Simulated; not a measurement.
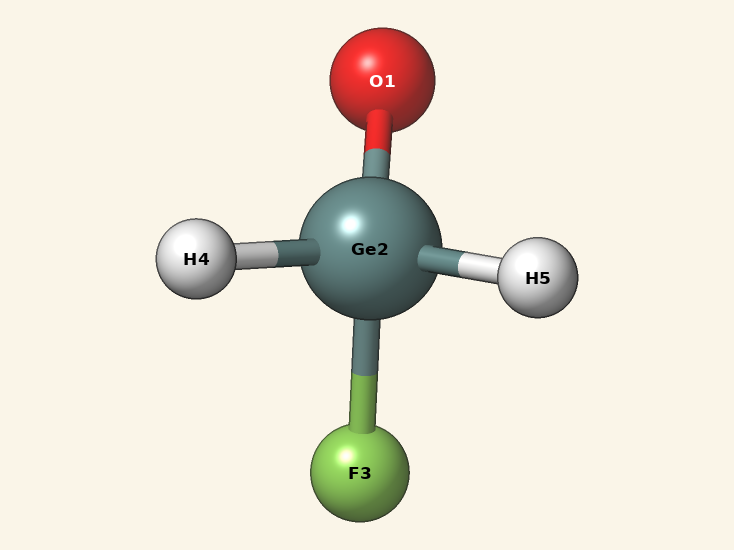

The atoms are numbered. The species has charge −1 and is a spin singlet. The computed structure is the end point of a PBE0-D4/def2-TZVPD optimisation. No frequency run is at hand to confirm it as a minimum.

Which atoms are bonded, and how long are the bonds?

| bond | length (Å) |
| --- | --- |
| O1–Ge2 | 1.675 |
| Ge2–F3 | 1.808 |
| Ge2–H4 | 1.576 |
| Ge2–H5 | 1.576 |

Time and hardware: the PBE0-D4/def2-TZVPD relaxation behind this (5 atoms in its input) took 18 s (wall time) on 2 threads of Intel Xeon Platinum 8259CL. The host was shared with other jobs. The program was a development build.
